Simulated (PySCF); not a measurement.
## Electronic structure of C3H7BO2Si (SMILES [SiH3]C1=COCOB1) in real space

```xyz
14

Si    2.3601    0.2072    0.1361
C     0.5035    0.0390   -0.0415
C    -0.1144   -1.1100    0.2636
O    -1.4585   -1.3187    0.1865
C    -2.2595   -0.1685    0.1444
O    -1.7731    0.8681   -0.6487
B    -0.4429    1.0678   -0.7246
H     2.9601    0.5844   -1.1458
H     2.9114   -1.0749    0.5859
H     2.6578    1.2442    1.1307
H     0.3798   -2.0253    0.5685
H    -2.3906    0.2153    1.1761
H    -3.2317   -0.4868   -0.2510
H    -0.1028    1.9577   -1.4024
```

Geometry: GFN2-xTB.

These are results of PBE0/pcSseg-1, SCF density, gas phase, non-relativistic (PySCF 2.14.0), not measurements.

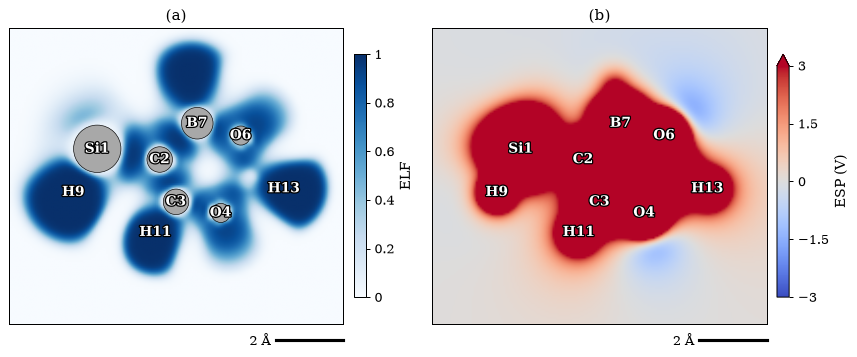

Figure 1. (a) ELF; (b) molecular electrostatic potential on the plane of atoms Si1, C2 and C3. Grey discs cover the atomic cores in the ELF map.

Question: What does the map show?

Answer: The section cuts through Si, C, O, B and H sites. C–C (1.34 Å): the ELF peaks at about 0.95 between the atoms: a multiple bond. B–O (1.35 Å): the ELF peaks at about 0.90 between the atoms (a short, strongly polar bond). C–O (1.36 Å): the ELF peaks at about 0.90 between the atoms; a polar covalent bond. C–B (1.56 Å): the ELF peaks at about 0.95 between the atoms (a shared electron pair). C–Si (1.87 Å): the ELF peaks at about 0.95 between the atoms, as expected for localised, covalent bonding. The ELF also peaks beside O4 and O6, away from the bonds: lone-pair regions. In this plane, outside the dense part of the molecule, the potential is most negative (−1.4 V) near O6.

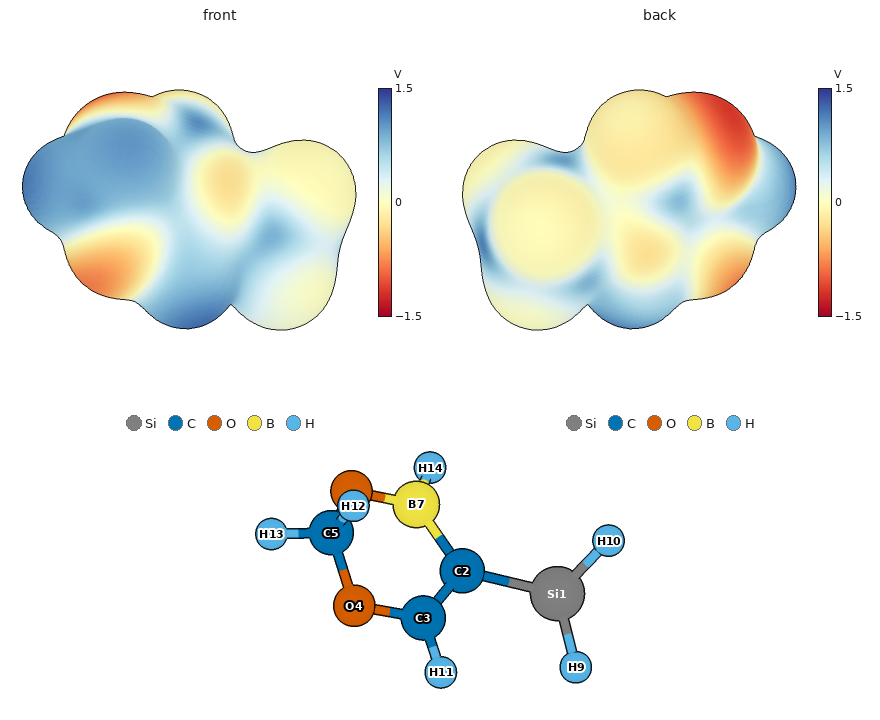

Figure 2. The molecular electrostatic potential painted on the density surface at 0.002 e/bohr³, seen from the front and from behind; the colour scale runs from red (negative) to blue (positive). The bare structure is drawn below in the same view.

Question: Describe the electrostatic potential map.

Answer: The most negative region (about −1.1 V) lies over O6, the most positive (about +1.2 V) over H11 and H13. O6 is a likely acceptor of a hydrogen bond.

Question: What dipole moment does the calculation give?

Answer: Its dipole moment is 1.53 D.

Run time: the PBE0/pcSseg-1 NMR shielding run behind this (14 atoms in its input) took 44 s of wall time on one thread of Arm Neoverse N1, with a peak memory of 0.73 GiB. The host was shared, so the time is rough.
